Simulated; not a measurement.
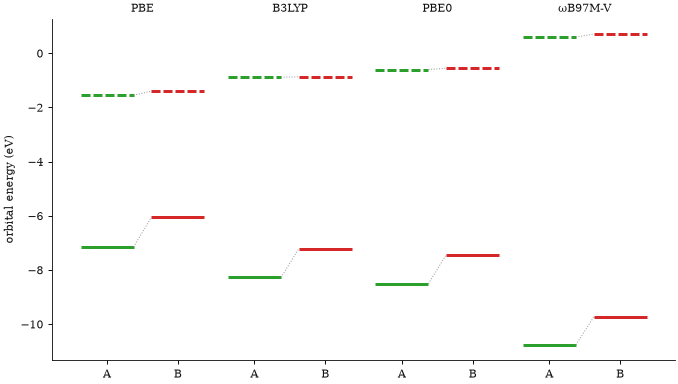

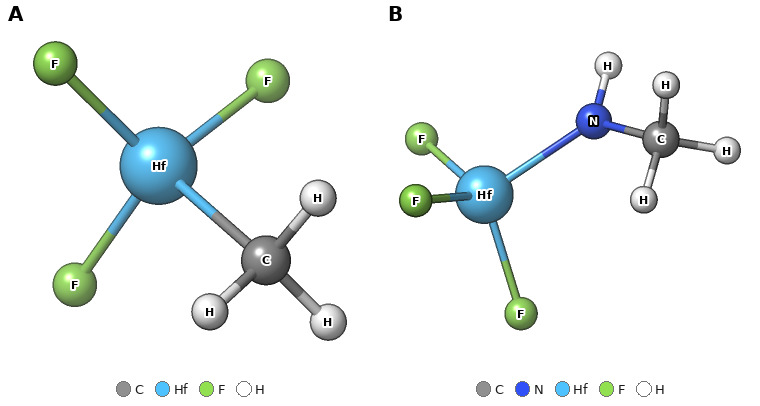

One change: A, CH₃F₃Hf (SMILES [CH3][Hf]([F])([F])[F]), becomes B, CH₄F₃HfN (SMILES C[NH][Hf]([F])([F])[F]). CH₃ on Hf is replaced by CH₄N (bound through N). HOMO (solid) and LUMO (dashed) computed in def2-TZVPP at PBE0-D4/def2-TZVP geometries, both minima by their frequencies, gas phase. Empty levels above zero depend strongly on the basis.

Q: What does the change do to HOMO and LUMO?

A: PBE: the HOMO rises by 1.09 eV, the LUMO rises by 0.15 eV, and the separation goes from 5.60 to 4.66 eV. B3LYP: the HOMO rises by 1.06 eV, the LUMO hardly moves, and the separation goes from 7.39 to 6.35 eV. PBE0: the HOMO rises by 1.07 eV, the LUMO rises by 0.05 eV, and the separation goes from 7.90 to 6.89 eV. ωB97M-V: the HOMO rises by 1.01 eV, the LUMO rises by 0.11 eV, and the separation goes from 11.36 to 10.45 eV.

Q: Do the functionals agree on the effect?

A: They agree on the direction for both levels; the HOMO shift lies between 1.01 and 1.09 eV and the LUMO shift between 0.01 and 0.15 eV, while the separations themselves differ by up to 5.8 eV between functionals.

Known limits of this run: core potentials past krypton; spin-orbit coupling is left out, and with Hf it can shift these values.
